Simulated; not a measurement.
# The 2H-WSeTe monolayer under a gate

How does the 2H-WSeTe monolayer take up charge from its gate?

Calculated with an electronic-structure code; plane-wave DFT, PBE-D3(BJ), built-in PAW.

**1. The starting structure**

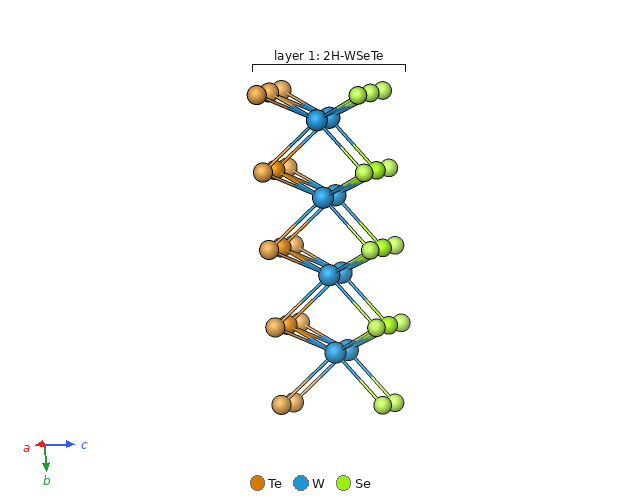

The cell as given, from the side, with the c axis across the page (tellurium orange, tungsten blue, selenium green). 1×3×1 cells are drawn. Some periodic images of atoms are drawn too.

The cell holds 3 atoms: 1 Te, 1 W and 1 Se. Its edges and angles: a = 3.435 Å, b = 3.435 Å, c = 38.758 Å, α = 90.0°, β = 90.0°, γ = 120.0°. Vacuum lies along c.

**2. Relaxation**

The starting cell is a guess, so the in-plane lattice and the atoms are relaxed first, with the slab cut off from its images along the normal.

The input, input.yaml:

```yaml
crystal:
  lattice:
    - [3.435, 0.0, 0.0]
    - [-1.7175, 2.974797262, 0.0]
    - [0.0, 0.0, 38.7575467564]
  atoms:
    - { symbol: Te, position: [0.3333333333, 0.6666666667, 0.4502348951] }
    - { symbol: W, position: [0.0, 0.0, 0.5033325073] }
    - { symbol: Se, position: [0.3333333333, 0.6666666667, 0.5497651049] }
  periodic: [true, true, false]
kpoints:
  mp_grid: { grid: [12, 12, 1] }
hamiltonian:
  xc: pbe
  dispersion: d3bj
scf:
  occupations: { method: fermi_dirac, width: 0.05 }
  convergence: { dr2_threshold: 1.0e-09 }
relax:
  f_tol: 0.004
  max_steps: 90
  cell: {}
output:
  write_potential: true
  write_density: true
  volumetric_format: npy
```

The run is started by

```bash
dft run input.yaml --threads 4 --pin off --max-ram 16384MiB --backend cpu --events-out ev --progress --plain --runs-dir out
```

Numbers of over 12 decimals in the logs are rounded to 6 here.

Log:

```text
Warning: relax.cell: scf.convergence.dr2_threshold = 1e-9 eV is looser than the 1.56224286292e-10 eV advised for a relaxation that steers and ends on the stress (1e-10 eV for each atom of the cell: 3, times the square of relax.cell.stress_2d_tol = 0.05 N/m over 13.9 Å (the atoms' height at the walk's start and 5 Å past either face), 3.608e-2 GPa, over a crystal's default 0.05). What an SCF threshold leaves in a stress goes as its square root, and in the free energy as the threshold itself, and one threshold admits the most on a small cell: [figures from the program's tests cut] Set scf.convergence.dr2_threshold to 1.56224286292e-10 eV or tighter. [rest of the remark cut]
Engine: dft, aarch64-unknown-linux-gnu
Pseudopotentials: kind: paw
Pseudopotential: Te, paw, valence charge 16, recommended cutoff 420 eV (normal), Te.paw
Pseudopotential: W, paw, valence charge 14, recommended cutoff 420 eV (normal), W.paw
Pseudopotential: Se, paw, valence charge 16, recommended cutoff 420 eV (normal), Se.paw
Functional definition: PBE
  parameter kappa = 0.804
  parameter beta = 0.066725
  exchange = pbe_x(kappa = kappa, mu = beta*pi^2/3)
  correlation = pbe_c(beta = beta)
Crystal: 3 atoms, lattice volume = 396.041 Å³
Basis set: ecut = 420 eV, 7713 PW (Γ), exchange–correlation on 48×48×540 points (8 copies of the dense FFT grid, shifted against one another)
Bands: 28, of which v1, the nominal top of the filled ones, is band 23 counted from 1 (22 counted from 0)
Symmetry: 6 space group operations
Space group: P3m1 (ITA 156), of the structure as read, at distance tolerance 7.3e-5 Å
k-points: 19 of 144 (time reversal used)
Non-local potential: Te, projectors of the file, l = 0: 2, l = 1: 2, l = 2: 2, l = 3: 2
Non-local potential: W, projectors of the file, l = 0: 3, l = 1: 2, l = 2: 2, l = 3: 1
Non-local potential: Se, projectors of the file, l = 0: 2, l = 1: 2, l = 2: 3, l = 3: 1
PAW form: soft (Blöchl's): semilocal exchange-correlation on the pseudo side does not see the compensation charge
PAW one-centre angular grid: Te, 590 points (default); XC on 64 Gauss nodes
PAW one-centre angular grid: W, 590 points (default); XC on 64 Gauss nodes
PAW one-centre angular grid: Se, 590 points (default); XC on 64 Gauss nodes
Initial density: superposition of atomic densities (neutral atoms: chi_scale 0, normalization atom), corrected by the library's trained network
Initial wavefunctions: pseudopotential atomic-orbital guess
Functional: x = pbe(κ = 0.804, μ = 0.219515), c = pbe(β = 0.066725)
SCF iter   1: F=—  HF=-22835.305896 eV  |F-HF|=—  |Δ(HF+E_count)|=         —  Δρ=2.16e-3  dr2=3.02e-2  ethr=1.77e-3  ⟨swp⟩=14.3  Hψ=3688  notcnv=0
preconditioner: auto → Resta (q_TF=auto, 1.906 Å⁻¹)  ε∞=2.1  [insulator: Δε(μ)=1.043 eV  Ē_g=7.470 eV  σ=0.050 eV  W_gap=1.00  n_scr=22 (ndim 8)  ℏωp=7.9 eV  f_vac=0.795  D(μ)=0.00/eV (n_scr^D=0)  ε∞_Penn≈2.1  vacuum switching on, ρ_ref=4.0e-3 e/Å³]
SCF iter   2: F=—  HF=-22835.315443 eV  |F-HF|=—  |Δ(HF+E_count)|=   9.55e-3  Δρ=1.67e-3  dr2=9.80e-2  ethr=6.56e-5  ⟨swp⟩=3.9  Hψ=1330  notcnv=0  defer=3
SCF iter   3: F=—  HF=-22835.311197 eV  |F-HF|=—  |Δ(HF+E_count)|=   4.25e-3  Δρ=1.04e-3  dr2=2.92e-2  ethr=6.56e-5  ⟨swp⟩=3.3  Hψ=833  notcnv=0  defer=3
SCF iter   4: F=—  HF=-22835.311259 eV  |F-HF|=—  |Δ(HF+E_count)|=   6.28e-5  Δρ=7.95e-4  dr2=7.88e-3  ethr=6.34e-5  ⟨swp⟩=2.7  Hψ=727  notcnv=0  defer=3
SCF iter   5: F=—  HF=-22835.310743 eV  |F-HF|=—  |Δ(HF+E_count)|=   5.16e-4  Δρ=2.14e-4  dr2=2.64e-4  ethr=1.71e-5  ⟨swp⟩=2.3  Hψ=699  notcnv=0  defer=3
SCF iter   6: F=—  HF=-22835.310811 eV  |F-HF|=—  |Δ(HF+E_count)|=   6.79e-5  Δρ=6.06e-5  dr2=1.35e-5  ethr=5.74e-7  ⟨swp⟩=3.4  Hψ=996  notcnv=0  defer=3
SCF iter   7: F=—  HF=-22835.310825 eV  |F-HF|=—  |Δ(HF+E_count)|=   1.40e-5  Δρ=1.84e-5  dr2=1.39e-6  ethr=2.94e-8  ⟨swp⟩=2.9  Hψ=908  notcnv=0  defer=3
SCF iter   8: F=—  HF=-22835.310753 eV  |F-HF|=—  |Δ(HF+E_count)|=   7.29e-5  Δρ=4.08e-6  dr2=7.05e-8  ethr=3.03e-9  ⟨swp⟩=3.5  Hψ=1204  notcnv=0  defer=3
SCF iter   9: F=—  HF=-22835.310753 eV  |F-HF|=—  |Δ(HF+E_count)|=   1.80e-7  Δρ=1.24e-6  dr2=8.40e-9  ethr=1.53e-10  ⟨swp⟩=3.6  Hψ=1151  notcnv=0  defer=3
SCF iter  10: F=-22835.310753 eV  HF=-22835.310753 eV  |F-HF|=1.80e-9  |Δ(HF+E_count)|=   7.23e-9  Δρ=2.89e-7  dr2=3.41e-10  ethr=2.17e-12  ⟨swp⟩=12.2  Hψ=5072  notcnv=0
SCF 1 converged in 10 iterations: F = -22835.310753 eV  dr2 = 3.41e-10
  Residual-converged pass: ⟨swp⟩=1.2  Hψ=616  notcnv=0  max |occ|·‖R‖ = 6.9e-9 eV (tolerance 1.0e-8 eV)  dr2=3.41e-10  dr2_onsite=2.71e-11  max |Δocc| = 4.1e-15
  greatest PAW one-centre occupation: 1.000 electrons in one spin orbital (limit 2), on the Se atom at site 2 (counted from 0), in its partial waves of l = 2
relax step   1: F+E_penalty+E_count = -22835.31075271 eV  Δ(F+E_penalty+E_count) = +0.000e0 eV  max|allowed force component| = 2.352e0 eV/Å  Δτ_max = 0.0000 Å  P = -5.959 N/m  Ω = 396.041 Å³  fix = [c, alpha, beta]  reactions: c -0.000 N/m  (10 SCF iters, accepted)
Crystal: 3 atoms, lattice volume = 391.806 Å³
Basis set: ecut = 420 eV, 7665 PW (Γ), exchange–correlation on 48×48×540 points (8 copies of the dense FFT grid, shifted against one another)
Initial density: handed on by an earlier stage of this run
Initial wavefunctions: those handed on with the density
iter 1 solved again at ethr=7.04e-4 eV; its pass at ethr=3.10e-3 eV (dr2=3.24e-1 eV) is discarded
SCF iter   1: F=—  HF=-22835.828001 eV  |F-HF|=—  |Δ(HF+E_count)|=         —  Δρ=6.48e-3  dr2=3.27e-1  ethr=7.04e-4  ⟨swp⟩=2.0  Hψ=3967  notcnv=0
preconditioner: auto → Resta (q_TF=auto, 1.909 Å⁻¹)  ε∞=2.0  [insulator: Δε(μ)=1.278 eV  Ē_g=8.088 eV  σ=0.050 eV  W_gap=1.00  n_scr=22 (ndim 8)  ℏωp=8.0 eV  f_vac=0.806  D(μ)=0.00/eV (n_scr^D=0)  ε∞_Penn≈2.0  vacuum switching on, ρ_ref=4.7e-3 e/Å³]
SCF iter   2: F=—  HF=-22835.841546 eV  |F-HF|=—  |Δ(HF+E_count)|=   1.35e-2  Δρ=5.46e-3  dr2=5.20e-1  ethr=7.04e-4  ⟨swp⟩=4.3  Hψ=1037  notcnv=0
SCF iter   3: F=—  HF=-22835.781420 eV  |F-HF|=—  |Δ(HF+E_count)|=   6.01e-2  Δρ=2.23e-3  dr2=3.63e-2  ethr=7.04e-4  ⟨swp⟩=4.0  Hψ=1130  notcnv=0  defer=3
SCF iter   4: F=—  HF=-22835.780611 eV  |F-HF|=—  |Δ(HF+E_count)|=   8.09e-4  Δρ=1.29e-3  dr2=4.36e-2  ethr=7.90e-5  ⟨swp⟩=3.5  Hψ=969  notcnv=0  defer=4
SCF iter   5: F=—  HF=-22835.776947 eV  |F-HF|=—  |Δ(HF+E_count)|=   3.66e-3  Δρ=4.13e-4  dr2=4.30e-4  ethr=7.90e-5  ⟨swp⟩=3.1  Hψ=896  notcnv=0  defer=4
SCF iter   6: F=—  HF=-22835.776829 eV  |F-HF|=—  |Δ(HF+E_count)|=   1.17e-4  Δρ=1.24e-4  dr2=1.76e-4  ethr=9.34e-7  ⟨swp⟩=4.3  Hψ=1141  notcnv=0  defer=4
[...]
SCF 2 converged in 11 iterations: F = -22835.776718 eV  dr2 = 4.83e-10
relax step   2: F+E_penalty+E_count = -22835.77671833 eV  Δ(F+E_penalty+E_count) = -4.660e-1 eV  max|allowed force component| = 3.713e-1 eV/Å  Δτ_max = 0.1975 Å  P = -0.219 N/m  Ω = 391.806 Å³  energy of the carried Pulay correction = +1.314e-4 eV  fix = [c, alpha, beta]  reactions: c -0.000 N/m  (11 SCF iters, accepted)
Crystal: 3 atoms, lattice volume = 387.034 Å³
Basis set: ecut = 420 eV, 7593 PW (Γ), exchange–correlation on 48×48×540 points (8 copies of the dense FFT grid, shifted against one another)
iter 1 solved again at ethr=4.97e-6 eV; its pass at ethr=3.10e-3 eV (dr2=2.29e-3 eV) is discarded
SCF iter   1: F=—  HF=-22835.785164 eV  |F-HF|=—  |Δ(HF+E_count)|=         —  Δρ=7.52e-4  dr2=2.21e-3  ethr=4.97e-6  ⟨swp⟩=3.4  Hψ=4178  notcnv=0
preconditioner: auto → Resta (q_TF=auto, 1.913 Å⁻¹)  ε∞=2.0  [insulator: Δε(μ)=1.477 eV  Ē_g=8.142 eV  σ=0.050 eV  W_gap=1.00  n_scr=22 (ndim 8)  ℏωp=8.0 eV  f_vac=0.802  D(μ)=0.00/eV (n_scr^D=0)  ε∞_Penn≈2.0  vacuum switching on, ρ_ref=4.8e-3 e/Å³]
SCF iter   2: F=—  HF=-22835.784664 eV  |F-HF|=—  |Δ(HF+E_count)|=   4.99e-4  Δρ=3.36e-4  dr2=5.74e-4  ethr=4.81e-6  ⟨swp⟩=3.7  Hψ=964  notcnv=0
SCF iter   3: F=—  HF=-22835.784801 eV  |F-HF|=—  |Δ(HF+E_count)|=   1.37e-4  Δρ=2.62e-4  dr2=2.22e-3  ethr=1.25e-6  ⟨swp⟩=3.6  Hψ=944  notcnv=0  recentre
SCF iter   4: F=—  HF=-22835.784623 eV  |F-HF|=—  |Δ(HF+E_count)|=   1.79e-4  Δρ=1.01e-4  dr2=7.61e-5  ethr=1.25e-6  ⟨swp⟩=2.5  Hψ=678  notcnv=0
SCF iter   5: F=—  HF=-22835.784622 eV  |F-HF|=—  |Δ(HF+E_count)|=   8.42e-7  Δρ=6.05e-5  dr2=5.67e-5  ethr=1.65e-7  ⟨swp⟩=3.4  Hψ=885  notcnv=0
SCF iter   6: F=—  HF=-22835.784615 eV  |F-HF|=—  |Δ(HF+E_count)|=   6.88e-6  Δρ=1.66e-5  dr2=9.38e-7  ethr=1.23e-7  ⟨swp⟩=2.5  Hψ=667  notcnv=0
SCF iter   7: F=—  HF=-22835.784542 eV  |F-HF|=—  |Δ(HF+E_count)|=   7.30e-5  Δρ=5.81e-6  dr2=2.44e-7  ethr=2.04e-9  ⟨swp⟩=3.5  Hψ=1100  notcnv=0
SCF iter   8: F=—  HF=-22835.784542 eV  |F-HF|=—  |Δ(HF+E_count)|=   3.70e-9  Δρ=2.00e-6  dr2=1.30e-8  ethr=5.30e-10  ⟨swp⟩=3.3  Hψ=963  notcnv=0
SCF iter   9: F=-22835.784542 eV  HF=-22835.784542 eV  |F-HF|=2.64e-9  |Δ(HF+E_count)|=   2.06e-8  Δρ=3.71e-7  dr2=5.51e-10  ethr=2.17e-12  ⟨swp⟩=12.6  Hψ=5101  notcnv=0
SCF 3 converged in 9 iterations: F = -22835.784542 eV  dr2 = 5.51e-10
relax step   3: F+E_penalty+E_count = -22835.78454198 eV  Δ(F+E_penalty+E_count) = -7.824e-3 eV  max|allowed force component| = 7.041e-2 eV/Å  Δτ_max = 0.0308 Å  P = -0.129 N/m  Ω = 387.034 Å³  energy of the carried Pulay correction = +2.812e-4 eV  fix = [c, alpha, beta]  reactions: c -0.000 N/m  (9 SCF iters, accepted)
[...]
relax step   4: F+E_penalty+E_count = -22835.78479702 eV  Δ(F+E_penalty+E_count) = -2.550e-4 eV  max|allowed force component| = 3.511e-3 eV/Å  Δτ_max = 0.0041 Å  P = +0.010 N/m  Ω = 387.016 Å³  energy of the carried Pulay correction = +2.817e-4 eV  fix = [c, alpha, beta]  reactions: c +0.000 N/m  (9 SCF iters, accepted)
Initial wavefunctions: pseudopotential atomic-orbital guess (no wavefunctions were taken with the density)
iter 1 solved again at ethr=1.27e-7 eV; its pass at ethr=3.10e-3 eV (dr2=5.82e-5 eV) is discarded
SCF iter   1: F=—  HF=-22835.784560 eV  |F-HF|=—  |Δ(HF+E_count)|=         —  Δρ=1.52e-5  dr2=1.26e-7  ethr=1.27e-7  ⟨swp⟩=6.7  Hψ=6309  notcnv=0
preconditioner: auto → Resta (q_TF=auto, 1.913 Å⁻¹)  ε∞=2.0  [insulator: Δε(μ)=1.481 eV  Ē_g=8.147 eV  σ=0.050 eV  W_gap=1.00  n_scr=22 (ndim 8)  ℏωp=8.0 eV  f_vac=0.803  D(μ)=0.00/eV (n_scr^D=0)  ε∞_Penn≈2.0  vacuum switching on, ρ_ref=4.8e-3 e/Å³]
SCF iter   2: F=—  HF=-22835.784475 eV  |F-HF|=—  |Δ(HF+E_count)|=   8.53e-5  Δρ=7.78e-6  dr2=4.24e-8  ethr=2.75e-10  ⟨swp⟩=4.6  Hψ=1477  notcnv=0
SCF iter   3: F=—  HF=-22835.784475 eV  |F-HF|=—  |Δ(HF+E_count)|=   4.74e-8  Δρ=3.22e-6  dr2=1.26e-7  ethr=9.22e-11  ⟨swp⟩=3.0  Hψ=1123  notcnv=0
SCF iter   4: F=—  HF=-22835.784475 eV  |F-HF|=—  |Δ(HF+E_count)|=   1.46e-8  Δρ=1.20e-6  dr2=6.95e-9  ethr=9.22e-11  ⟨swp⟩=3.2  Hψ=851  notcnv=0
SCF iter   5: F=—  HF=-22835.784475 eV  |F-HF|=—  |Δ(HF+E_count)|=  8.55e-10  Δρ=5.79e-7  dr2=6.30e-9  ethr=1.51e-11  ⟨swp⟩=3.0  Hψ=770  notcnv=0
SCF iter   6: F=-22835.784475 eV  HF=-22835.784475 eV  |F-HF|=2.18e-10  |Δ(HF+E_count)|=  3.17e-10  Δρ=2.64e-7  dr2=3.44e-10  ethr=2.17e-12  ⟨swp⟩=15.8  Hψ=4709  notcnv=0
SCF 5 converged in 6 iterations: F = -22835.784475 eV  dr2 = 3.44e-10
relax step   5: F+E_penalty+E_count = -22835.78447459 eV  Δ(F+E_penalty+E_count) = +3.224e-4 eV  max|allowed force component| = 3.514e-3 eV/Å  Δτ_max = 0.0000 Å  P = +0.012 N/m  Ω = 387.016 Å³  fix = [c, alpha, beta]  reactions: c +0.000 N/m  stress off target by 1.22e-2 N/m on what of the cell is left free  SCF on the basis re-selected at this cell (its energy is not comparable with the rows above)  (6 SCF iters)
basis re-selected at this cell: Δ(F+E_penalty+E_count) = +3.224e-4 eV, ΔP = +0.002 N/m vs the last step (what re-selecting the basis moved, of the pressure what is left beyond the Pulay correction that the steps carried, after the strain that the cell walked since its last selection, with what the two solves' SCF thresholds leave and, on support functions, any second-order correction that the steps lacked; it is no m [...]
SCF converged after 6 iterations
Free energy (F): -22835.784475 eV
Harris-Foulkes:  -22835.784475 eV  (|F-HF|=2.18e-10)
Internal energy: -22835.784475 eV  (E = F + TS)
E sigma→0 (E₀):  -22835.784475 eV
Entropy (-TS):   -0.000000 eV (-0.000 meV/atom)
Fermi energy:    -4.201545 eV
--- Per-component energies (eV) ---
  E_band       = -1530.121381
  E_kinetic    = 751.047354
  E_local      = -155758.649795  (includes V_loc(G=0)·N_el)
  E_nonlocal   = -903.962833
  E_hartree    = 77555.486996
  E_xc         = -495.961452
  E_vxc        = -441.880365  (∫ρ·V_xc dr)
  E_paw        = -15137.151395  (= ΣΔE_a)
  E_vpaw       = -287.648837  (= ΣTr[D̂ρ^β])
  E_aug_tail   = -0.000825  (compensation charges beyond the density's cutoff)
  E_ewald      = 71154.498135
  E_disp       = -1.090659  (pairwise vdW)
  E_smearing   = -0.000000  (= −TS)
  E_closure    = -0.000000  (closes the sum)
  Σ components = -22835.784475   (vs F -22835.784475, Δ=0.00e0)
--- Forces (eV/Å), atoms counted from 1 ---
  atom   1  Te    -0.00000000    -0.00000000    -0.00263874
  atom   2  W      0.00000000     0.00000000     0.00351278
  atom   3  Se    -0.00000000    -0.00000000    -0.00087895
  max |Σ_I F_I| component: 4.91e-6 eV/Å
--- 2D stress c σ (N/m, compression-positive) ---
        0.012229       0.000000       0.000000
        0.000000       0.012229      -0.000000
        0.000000      -0.000000       0.000000
  P = ½ c Tr σ = 0.0122 N/m
--- Band table (eV; the first three rows and the last of 19) ---
  k-point 0: bands = [... 19 lower, -7.0396, -5.6779, -5.6779, -5.1888, -1.9763, -1.9763, -1.1616, -1.1616, ... 1 higher]
  k-point 1: bands = [... 19 lower, -6.9804, -5.8260, -5.8037, -5.1803, -2.2610, -1.9340, -1.7659, -1.2490, ... 1 higher]
  k-point 2: bands = [... 19 lower, -6.8959, -6.1676, -6.0070, -5.3294, -2.7806, -2.3344, -2.1069, -1.1820, ... 1 higher]
  k-point 18: bands = [... 19 lower, -8.3141, -8.1835, -6.9887, -4.9008, -3.4156, -2.5107, -1.6140, -0.1668, ... 1 higher]
  the weakly bound empty levels are not read free of the cell's end (no_gap_told)
--- Relaxed structure (4 steps of the walk, 4 accepted, 1 SCFs on fresh bases) ---
  F+E_penalty+E_count = -22835.78447459 eV   max|allowed force component| = 3.514e-3 eV/Å   (the final SCF, on the basis selected at the relaxed cell)
  cell:  # Å, volume = 387.0156 Å³
    - [3.395633, 0, 0]
    - [-1.697817, 2.940705, 0]
    - [0, 0, 38.7575467564]
  atoms:
    - { symbol: Te, position: [0.333333, 0.666667, 0.454717] }
    - { symbol: W, position: [-1.1052346606014663e-19, -3.700743415524894e-17, 0.503256] }
    - { symbol: Se, position: [0.333333, 0.666667, 0.545359] }
```

The job ended after 37 s (4 threads of Arm Neoverse V1, shared host; peak memory 0.77 GiB).

Relaxation path:

```tsv
step	energy less that of the first step (eV)	largest force component (eV/Å)	volume (Å³)
1	0.0000	2.3524	396.04
2	-0.4660	0.3713	391.81
3	-0.4738	0.0704	387.03
4	-0.4740	0.0035	387.02
5*	-0.4737	0.0035	387.02
```

Relaxation steps marked * repeat the geometry before them on a plane-wave basis chosen anew for their cell, so energy and pressure can jump there.

The run keeps the 6 symmetry operations that it works with, so distortions that break them were not tested.

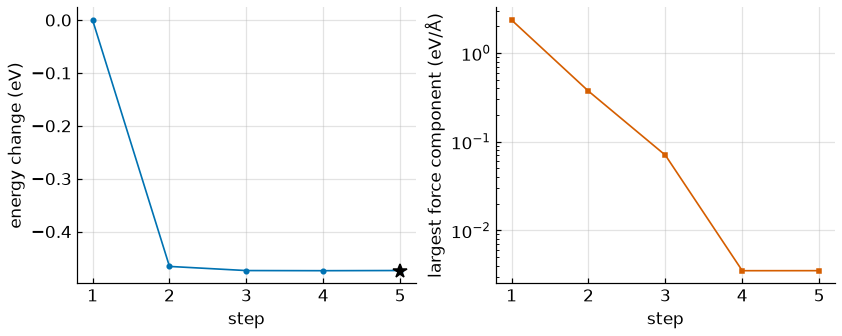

Energy and largest force along the relaxation. Stars mark steps on a basis chosen anew.

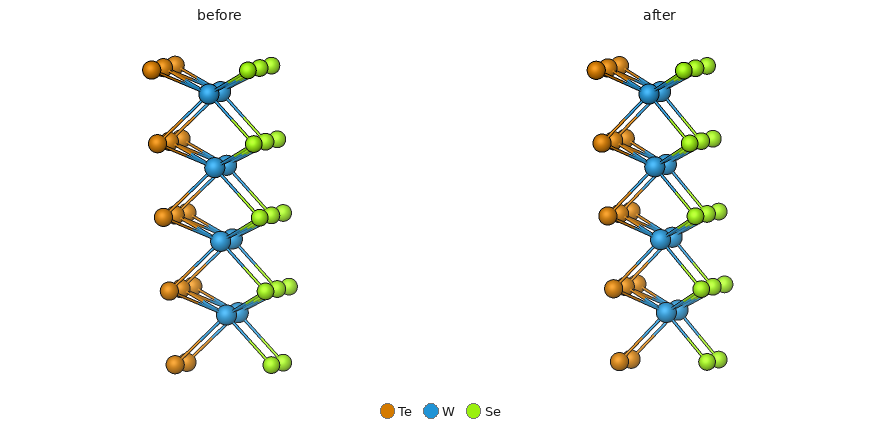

The structure before and after the relaxation, drawn at the same scale.

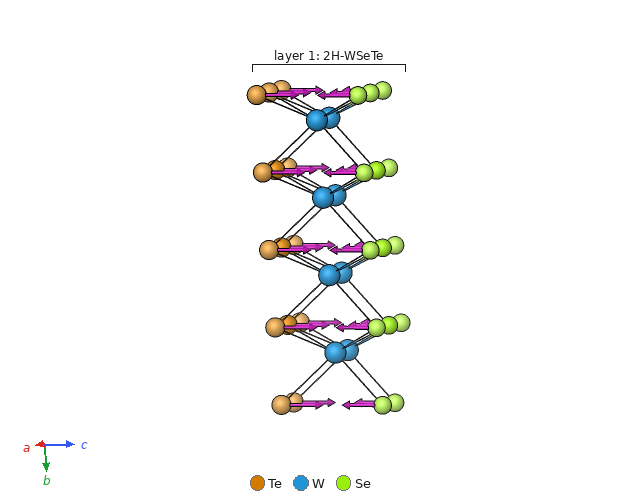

Displacements in the relaxation, exaggerated, measured against the changing cell; the longest in the cell stands for 0.17 Å. 1×3×1 cells are drawn. Some periodic images of atoms are drawn too.

```tsv
cell as run	before	after	change
a (Å)	3.435	3.396	-1.1 %
b (Å)	3.435	3.396	-1.1 %
```

The atoms that moved most (Å, along periodic axes as changes of fractional coordinates times the final cell, across vacuum about the mean position):

```tsv
atom	dx	dy	dz	length
Te1	0.000	0.000	0.174	0.174
Se3	0.000	0.000	-0.171	0.171
```

The relaxed structure:

```xyz
3
Lattice="3.3956 0.0000 0.0000 -1.6978 2.9407 0.0000 0.0000 0.0000 38.7575" Properties=species:S:1:pos:R:3
Te    0.0000    1.9605   17.6237
W     0.0000    0.0000   19.5050
Se    0.0000    1.9605   21.1368
```

The lattice constant a goes from 3.435 to 3.396 Å.

(Continued in part 2 of 4.)

[Logs are printed without paths, hosts, clocks, repeated set-up lines and the standing remarks that a program may print on its own settings, such as how far it seeks lower states.]

[Hosts, paths, dates, database ids (printed as entryN), source tags and the programs' standing remarks are cut or masked in the printed files.]

[Maps of the electrostatic potential energy from the program leave out the sawtooth potential of an applied field or a dipole correction, so their vacuum need not be flat; planar profiles and work functions include it.]
